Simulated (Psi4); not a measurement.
# Single-point calculation, with input and output: SO2F2 (charge −1)

- system: SO2F2, charge −1, multiplicity 2
- method: MP2/6-311+G**, UHF (Psi4 1.11)

The geometry is that of the parent species in another charge or spin state. The geometry comes from this level: PBE0-D4/def2-TZVP.

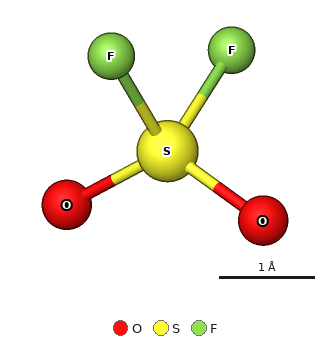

Figure 1. The input geometry (ball-and-stick view, seen at a tilt).

## The input (run_ase.py)
```python
import numpy as np
from ase.calculators.psi4 import Psi4
from ase import Atoms

atoms = Atoms(['O', 'S', 'O', 'F', 'F'], positions=[
    [-0.388200, -0.151100, 1.421700],
    [0.070900, -0.096900, 0.095900],
    [1.129600, -0.862200, -0.418700],
    [-1.140900, -0.267600, -0.837400],
    [0.328600, 1.377800, -0.261400],
])
calc = Psi4(atoms=atoms, method='mp2', basis='6-311+G**', memory='1600MB', num_threads=1, charge=-1, multiplicity=2, label='f2o2s', reference='uhf')
calc.psi4.set_options({'puream': True, 'e_convergence': 1e-09, 'd_convergence': 1e-08, 'scf_type': 'pk', 'num_frozen_docc': 9, 'mp2_type': 'conv', 'maxiter': 100})
atoms.calc = calc

print(f'energy: {atoms.get_potential_energy():.6f} eV')
```

Machine: 1 thread of AMD EPYC (Zen 5), 32 GiB of memory available, shared host.

Launched with:
```bash
python run_ase.py
```

## Output
```
=> Loading Basis Set <=

    Name: 6-311+G**
    Role: ORBITAL
    Keyword: BASIS

         ---------------------------------------------------------
                                   SCF
                              UHF Reference
                        1 Threads,   1525 MiB Core
         ---------------------------------------------------------

  ==> Geometry <==

    Molecular point group: c1
    Full point group: C1

    Geometry (in Angstrom), charge = -1, multiplicity = 2:

       Center              X                  Y                   Z               Mass
    ------------   -----------------  -----------------  -----------------  -----------------
         O           -0.375381542551    -0.168619705453     1.439024900076    15.994914619570
         S            0.083718457449    -0.114419705453     0.113224900076    31.972071174400
         O            1.142418457449    -0.879719705453    -0.401375099924    15.994914619570
         F           -1.128081542551    -0.285119705453    -0.820075099924    18.998403162730
         F            0.341418457449     1.360280294547    -0.244075099924    18.998403162730

  Running in c1 symmetry.

  Rotational constants: A =      0.17039  B =      0.16831  C =      0.16802 [cm^-1]
  Rotational constants: A =   5108.04209  B =   5045.89519  C =   5037.14986 [MHz]
  Nuclear repulsion =  291.836081150759412

  Charge       = -1
  Multiplicity = 2
  Electrons    = 51
  Nalpha       = 26
  Nbeta        = 25

  ==> Algorithm <==

  SCF Algorithm Type is PK.
  DIIS enabled.
  MOM disabled.
  Fractional occupation disabled.
  Guess Type is SAD.
  Energy threshold   = 1.00e-09
  Density threshold  = 1.00e-08
  Integral threshold = 1.00e-12

  ==> Primary Basis <==

  Basis Set: 6-311+G**
    Blend: 6-311+G**
    Number of shells: 54
    Number of basis functions: 118
    Number of Cartesian functions: 123
    Spherical Harmonics?: true
    Max angular momentum: 2

  ==> Integral Setup <==

  Using in-core PK algorithm.
   Calculation information:
      Number of atoms:                   5
      Number of AO shells:              54
      Number of primitives:            101
      Number of atomic orbitals:       123
      Number of basis functions:       118

      Integral cutoff                 1.00e-12
      Number of threads:                 1

  Performing in-core PK
  Using 49301462 doubles for integral storage.
  We computed 966893 shell quartets total.
  Whereas there are 1103355 unique shell quartets.

  ==> DiskJK: Disk-Based J/K Matrices <==

    J tasked:                  Yes
    K tasked:                  Yes
    wK tasked:                  No
    Memory [MiB]:             1144
    Schwarz Cutoff:          1E-12

  Minimum eigenvalue in the overlap matrix is 4.5580372629E-04.
  Reciprocal condition number of the overlap matrix is 6.0435439103E-05.
    Using symmetric orthogonalization.

  ==> Pre-Iterations <==

  SCF Guess: Superposition of Atomic Densities via on-the-fly atomic UHF (no occupation information).

   -------------------------
    Irrep   Nso     Nmo
   -------------------------
     A        118     118
   -------------------------
    Total     118     118
   -------------------------

  ==> Iterations <==

                        Total Energy        Delta E     RMS |[F,P]|

   @UHF iter SAD:  -746.48048183970286   -7.46480e+02   0.00000e+00
   @UHF iter   1:  -745.82382583859271    6.56656e-01   6.70281e-03 DIIS/ADIIS
   @UHF iter   2:  -745.95173979169545   -1.27914e-01   4.81469e-03 DIIS/ADIIS
   @UHF iter   3:  -746.05789990750748   -1.06160e-01   6.36590e-04 DIIS/ADIIS
   @UHF iter   4:  -746.06402425747342   -6.12435e-03   3.08212e-04 DIIS/ADIIS
   @UHF iter   5:  -746.06740272806610   -3.37847e-03   2.06070e-04 DIIS/ADIIS
   @UHF iter   6:  -746.06935908465948   -1.95636e-03   8.99205e-05 DIIS
   @UHF iter   7:  -746.06983697034627   -4.77886e-04   2.30935e-05 DIIS
   @UHF iter   8:  -746.06985492987019   -1.79595e-05   1.64938e-05 DIIS
   @UHF iter   9:  -746.06986529765288   -1.03678e-05   7.39117e-06 DIIS
   @UHF iter  10:  -746.06987009793431   -4.80028e-06   4.61894e-06 DIIS
   @UHF iter  11:  -746.06987350128429   -3.40335e-06   2.06939e-06 DIIS
   @UHF iter  12:  -746.06987431335551   -8.12071e-07   9.76459e-07 DIIS
   @UHF iter  13:  -746.06987448039251   -1.67037e-07   4.69606e-07 DIIS
   @UHF iter  14:  -746.06987451244640   -3.20539e-08   2.46731e-07 DIIS
   @UHF iter  15:  -746.06987451975363   -7.30722e-09   1.27248e-07 DIIS
   @UHF iter  16:  -746.06987452152123   -1.76760e-09   5.12660e-08 DIIS
   @UHF iter  17:  -746.06987452162116   -9.99307e-11   2.34681e-08 DIIS
   @UHF iter  18:  -746.06987452163298   -1.18234e-11   6.60508e-09 DIIS
  Energy and wave function converged.

  ==> Post-Iterations <==

   @Spin Contamination Metric:   1.043584965E-03
   @S^2 Expected:                7.500000000E-01
   @S^2 Observed:                7.510435850E-01
   @S   Expected:                5.000000000E-01
   @S   Observed:                5.000000000E-01

    Orbital Energies [Eh]
    ---------------------

    Alpha Occupied:

       1A    -92.176108     2A    -26.242981     3A    -26.242955
       4A    -20.465773     5A    -20.465742     6A     -9.143287
       7A     -6.828909     8A     -6.828545     9A     -6.827777
      10A     -1.623069    11A     -1.549321    12A     -1.371131
      13A     -1.292061    14A     -0.830565    15A     -0.721590
      16A     -0.663976    17A     -0.658067    18A     -0.605290
      19A     -0.591256    20A     -0.565019    21A     -0.523998
      22A     -0.462245    23A     -0.448363    24A     -0.399950
      25A     -0.385749    26A      0.058830

    Alpha Virtual:

      27A      0.196842    28A      0.200678    29A      0.206795
      30A      0.340754    31A      0.357852    32A      0.367636
      33A      0.376406    34A      0.402579    35A      0.413206
      36A      0.429325    37A      0.439107    38A      0.472617
      39A      0.473518    40A      0.477938    41A      0.499661
      42A      0.524725    43A      0.528077    44A      0.533096
      45A      0.538006    46A      0.572286    47A      0.573032
      48A      0.593797    49A      0.626507    50A      0.676640
      51A      0.688267    52A      0.693082    53A      1.013637
      54A      1.044065    55A      1.124163    56A      1.274761
      57A      1.305618    58A      1.354690    59A      1.412162
      60A      1.444276    61A      1.453395    62A      1.478859
      63A      1.576646    64A      1.620452    65A      1.649496
      66A      1.713503    67A      1.722168    68A      1.772301
      69A      1.789855    70A      1.800755    71A      1.898731
      72A      2.013108    73A      2.143092    74A      2.182526
      75A      2.226064    76A      2.346920    77A      2.438802
      78A      3.278144    79A      3.286010    80A      3.305967
      81A      3.339223    82A      3.355397    83A      3.469811
      84A      3.491929    85A      3.666341    86A      4.019675
      87A      4.139359    88A      4.271452    89A      4.281936
      90A      4.289253    91A      4.298168    92A      4.298655
      93A      4.319630    94A      4.395668    95A      4.491659
      96A      4.720968    97A      4.818392    98A      5.625003
      99A      5.627517   100A      5.655562   101A      5.661668
     102A      5.865209   103A      6.003807   104A      6.938616
     105A      7.005030   106A      7.031265   107A      7.061130
     108A      7.103317   109A      7.138353   110A      8.847127
     111A     18.347401   112A     18.444133   113A     18.653806
     114A     51.645750   115A     51.691419   116A     68.825897
     117A     68.851916   118A    192.587886

    Beta Occupied:

       1A    -92.175514     2A    -26.241236     3A    -26.241209
       4A    -20.464548     5A    -20.464518     6A     -9.142234
       7A     -6.828281     8A     -6.828070     9A     -6.827532
      10A     -1.617635    11A     -1.543582    12A     -1.365772
      13A     -1.286642    14A     -0.828922    15A     -0.720008
      16A     -0.663117    17A     -0.657182    18A     -0.604136
      19A     -0.591100    20A     -0.563804    21A     -0.523750
      22A     -0.461072    23A     -0.447352    24A     -0.402890
      25A     -0.386539

    Beta Virtual:

      26A      0.211234    27A      0.229625    28A      0.230706
      29A      0.235701    30A      0.352203    31A      0.371105
      32A      0.385646    33A      0.388826    34A      0.417845
      35A      0.427562    36A      0.443750    37A      0.452719
      38A      0.482412    39A      0.485388    40A      0.487256
      41A      0.508897    42A      0.534931    43A      0.538962
      44A      0.540524    45A      0.545447    46A      0.582228
      47A      0.582919    48A      0.600470    49A      0.633822
      50A      0.684460    51A      0.693079    52A      0.699413
      53A      1.015807    54A      1.045034    55A      1.127933
      56A      1.276733    57A      1.310048    58A      1.357179
      59A      1.414247    60A      1.446514    61A      1.455104
      62A      1.480447    63A      1.579704    64A      1.623517
      65A      1.652283    66A      1.715931    67A      1.724391
      68A      1.774506    69A      1.792320    70A      1.803050
      71A      1.901977    72A      2.016243    73A      2.145634
      74A      2.185394    75A      2.227401    76A      2.350724
      77A      2.442123    78A      3.277150    79A      3.285073
      80A      3.305048    81A      3.338351    82A      3.355754
      83A      3.470317    84A      3.491992    85A      3.667161
      86A      4.020634    87A      4.140324    88A      4.271970
      89A      4.282545    90A      4.289828    91A      4.298752
      92A      4.299486    93A      4.320662    94A      4.396762
      95A      4.492844    96A      4.722433    97A      4.819733
      98A      5.624932    99A      5.626743   100A      5.655345
     101A      5.660886   102A      5.866150   103A      6.004859
     104A      6.939162   105A      7.005651   106A      7.032181
     107A      7.061741   108A      7.104557   109A      7.139078
     110A      8.848689   111A     18.347915   112A     18.444456
     113A     18.653845   114A     51.647331   115A     51.692998
     116A     68.827760   117A     68.853777   118A    192.588599

    Final Occupation by Irrep:
              A
    DOCC [    25 ]
    SOCC [     1 ]
    NA   [    26 ]
    NB   [    25 ]

  @UHF Final Energy:  -746.06987452163298

   => Energetics <=

    Nuclear Repulsion Energy =            291.8360811507594121
    One-Electron Energy =               -1620.0803728617627257
    Two-Electron Energy =                 582.1744171893703879
    Total Energy =                       -746.0698745216329826

  UHF NO Occupations:
  HONO-2 :   24  A 1.9998884
  HONO-1 :   25  A 1.9997736
  HONO-0 :   26  A 1.0000000
  LUNO+0 :   27  A 0.0002264
  LUNO+1 :   28  A 0.0001116
  LUNO+2 :   29  A 0.0000792
  LUNO+3 :   30  A 0.0000316

Computation Completed

Properties will be evaluated at   0.000000,   0.000000,   0.000000 [a0]

Properties computed using the SCF density matrix

 Multipole Moments:

 ------------------------------------------------------------------------------------
     Multipole            Electronic (a.u.)      Nuclear  (a.u.)        Total (a.u.)
 ------------------------------------------------------------------------------------

 L = 1.  Multiply by 2.5417464519 to convert [e a0] to [Debye]
 Dipole X            :         -0.8152855            0.7479968           -0.0672887
 Dipole Y            :          1.1145650           -1.0223140            0.0922510
 Dipole Z            :         -1.1025697            1.0118444           -0.0907253
 Magnitude           :                                                    0.1458393

 ------------------------------------------------------------------------------------

	total time  =          4 seconds =       0.07 minutes
 MINTS: Wrapper to libmints.

   Calculation information:
      Number of threads:                 1
      Number of atoms:                   5
      Number of AO shells:              54
      Number of SO shells:              54
      Number of primitives:            101
      Number of atomic orbitals:       123
      Number of basis functions:       118

      Number of irreps:                  1
      Integral cutoff                 1.00e-12
      Number of functions per irrep: [ 118 ]

 OEINTS: Overlap, kinetic, potential, dipole, and quadrupole integrals
         stored in file 35.

      Computing two-electron integrals...done
      Computed 21957826 non-zero two-electron integrals.
        Stored in file 33.

  Module OCC Options:
  ----------------------------------------------------------------------------
  ACTIVE                        => (empty)
  BASIS_RELATIVISTIC            => (empty)
  BENCH                         => (empty)
  CACHELEVEL                    => (empty)
  CCL_ENERGY                    => (empty)
  CC_MAXITER                    => (empty)
  CC_TYPE                       => (empty)
  CEPA_OS_SCALE                 => (empty)
  CEPA_SOS_SCALE                => (empty)
  CEPA_SS_SCALE                 => (empty)
  CEPA_TYPE                     => (empty)
  CI_TYPE                       => (empty)
  CUBEPROP_BASIS_FUNCTIONS      => (empty)
  CUBEPROP_FILEPATH             => (empty)
  CUBEPROP_ISOCONTOUR_THRESHOLD => (empty)
  CUBEPROP_ORBITALS             => (empty)
  CUBEPROP_TASKS                => (empty)
  CUBIC_BASIS_TOLERANCE         => (empty)
  CUBIC_BLOCK_MAX_POINTS        => (empty)
  CUBIC_GRID_OVERAGE            => (empty)
  CUBIC_GRID_SPACING            => (empty)
  CUTOFF                        => (empty)
  DDX                           => (empty)
  DEBUG                         => (empty)
  DERTYPE                       => (empty)
  DF_BASIS_CC                   => (empty)
  DIE_IF_NOT_CONVERGED          => (empty)
  DIIS_MAX_VECS                 => (empty)
  DIIS_MIN_VECS                 => (empty)
  DKH_ORDER                     => (empty)
  DOCC                          => (empty)
  DO_DIIS                       => (empty)
  DO_LEVEL_SHIFT                => (empty)
  DO_SCS                        => (empty)
  DO_SOS                        => (empty)
  E3_SCALE                      => (empty)
  EA_POLES                      => (empty)
  EKT_EA                        => (empty)
  EKT_IP                        => (empty)
  EP_EA_POLES                   => (empty)
  EP_IP_POLES                   => (empty)
  EP_MAXITER                    => (empty)
  EXTERNAL_POTENTIAL_SYMMETRY   => (empty)
  E_CONVERGENCE                 => 1e-09           !
  FREEZE_CORE                   => (empty)
  FREEZE_CORE_POLICY            => (empty)
  FROZEN_DOCC                   => (empty)
  FROZEN_UOCC                   => (empty)
  INTEGRAL_PACKAGE              => (empty)
  IP_POLES                      => (empty)
  LEVEL_SHIFT                   => (empty)
  LITERAL_CFOUR                 => (empty)
  LS_THC_BASIS_TOLERANCE        => (empty)
  LS_THC_DF                     => (empty)
  LS_THC_PRUNING_SCHEME         => (empty)
  LS_THC_RADIAL_POINTS          => (empty)
  LS_THC_SPHERICAL_POINTS       => (empty)
  LS_THC_S_EPSILON              => (empty)
  LS_THC_WEIGHTS_TOLERANCE      => (empty)
  MAT_NUM_COLUMN_PRINT          => (empty)
  MAX_MOGRAD_CONVERGENCE        => (empty)
  MAX_RADIAL_MOMENT             => (empty)
  MBIS_D_CONVERGENCE            => (empty)
  MBIS_MAXITER                  => (empty)
  MBIS_PRUNING_SCHEME           => (empty)
  MBIS_RADIAL_POINTS            => (empty)
  MBIS_SPHERICAL_POINTS         => (empty)
  MOGRAD_DAMPING                => (empty)
  MOLDEN_WITH_VIRTUAL           => (empty)
  MO_MAXITER                    => (empty)
  MO_READ                       => (empty)
  MO_STEP_MAX                   => (empty)
  MO_WRITE                      => (empty)
  MP2_OS_SCALE                  => (empty)
  MP2_SOS_SCALE                 => (empty)
  MP2_SOS_SCALE2                => (empty)
  MP2_SS_SCALE                  => (empty)
  MP2_TYPE                      => CONV            !
  MP_TYPE                       => (empty)
  NAT_ORBS                      => (empty)
  NUM_FROZEN_DOCC               => 9               !
  NUM_FROZEN_UOCC               => (empty)
  NUM_GPUS                      => (empty)
  OCC_ORBS_PRINT                => (empty)
  OEPROP                        => (empty)
  OPT_METHOD                    => (empty)
  ORBITAL_OPTIMIZER_PACKAGE     => (empty)
  ORB_OPT                       => FALSE           !
  ORB_RESP_SOLVER               => (empty)
  ORTH_TYPE                     => (empty)
  OS_SCALE                      => (empty)
  PARENT_SYMMETRY               => (empty)
  PCG_BETA_TYPE                 => (empty)
  PCG_CONVERGENCE               => (empty)
  PCG_MAXITER                   => (empty)
  PCM                           => (empty)
  PE                            => (empty)
  PRINT                         => (empty)
  PRINT_NOONS                   => (empty)
  PROPERTIES                    => (empty)
  PROPERTIES_ORIGIN             => (empty)
  PUREAM                        => TRUE            !
  QC_MODULE                     => (empty)
  RAS1                          => (empty)
  RAS2                          => (empty)
  RAS3                          => (empty)
  RAS4                          => (empty)
  RELATIVISTIC                  => (empty)
  RELAXED                       => (empty)
  REMP_A                        => (empty)
  RESTRICTED_DOCC               => (empty)
  RESTRICTED_UOCC               => (empty)
  RMS_MOGRAD_CONVERGENCE        => (empty)
  R_CONVERGENCE                 => (empty)
  SCF_TYPE                      => PK              !
  SCREENING                     => (empty)
  SCS_TYPE                      => (empty)
  SOCC                          => (empty)
  SOS_TYPE                      => (empty)
  SPIN_SCALE_TYPE               => NONE            !
  SS_SCALE                      => (empty)
  SYMMETRIZE                    => (empty)
  TPDM_ABCD_TYPE                => (empty)
  WFN                           => (empty)
  WFN_TYPE                      => OMP2            !
  WRITER_FILE_LABEL             => (empty)
  ZORA_BASIS_TOLERANCE          => (empty)
  ZORA_NR_DEBUG                 => (empty)
  ZORA_PRUNING_SCHEME           => (empty)
  ZORA_RADIAL_POINTS            => (empty)
  ZORA_SPHERICAL_POINTS         => (empty)

 ==============================================================================
 ==============================================================================
 ==============================================================================

                             MP2

 ==============================================================================
 ==============================================================================
 ==============================================================================

	MO spaces per irreps...

	IRREP   FC   AOCC  BOCC  AVIR    BVIR  FV
	==========================================
	   A     9    17    16    92     93     0
	==========================================

	Computing MP2 energy using SCF MOs (Canonical MP2)...
	==============================================================================
	Nuclear Repulsion Energy (a.u.)    :   291.83608115075941
	SCF Energy (a.u.)                  :  -746.06987452163298
	REF Energy (a.u.)                  :  -746.06987452163298
	Alpha-Alpha Contribution (a.u.)    :    -0.14398651148874
	Alpha-Beta Contribution (a.u.)     :    -0.70038595577560
	Beta-Beta Contribution (a.u.)      :    -0.13426843622057
	Scaled_SS Correlation Energy (a.u.):    -0.09275164923644
	Scaled_OS Correlation Energy (a.u.):    -0.84046314693072
	SCS-MP2 Total Energy (a.u.)        :  -747.00308931780012
	SOS-MP2 Total Energy (a.u.)        :  -746.91033766856367
	SCSN-MP2 Total Energy (a.u.)       :  -746.55960322960141
	SCS-MP2-VDW Total Energy (a.u.)    :  -747.10549601888033
	SOS-PI-MP2 Total Energy (a.u.)     :  -747.05041485971879
	MP2 Correlation Energy (a.u.)      :    -0.97864090348491
	MP2 Total Energy (a.u.)            :  -747.04851542511790
	==============================================================================

	total time  =          4 seconds =       0.07 minutes
```

## Standard output
```
energy: -20328.225532 eV
```

## Results in brief

| quantity | value |
| --- | --- |
| outcome | converged |
| total energy | −747.048515 hartree |
| SCF energy | −746.069875 hartree |
| MP2 energy | −747.048515 hartree |
| correlation energy | −0.978641 hartree |
| basis functions | 118 |
| ⟨S²⟩ | 0.751 |
| wall time | 9.3 s |
| peak memory | 1 GiB |

Further notes kept with the run: unbound anion.
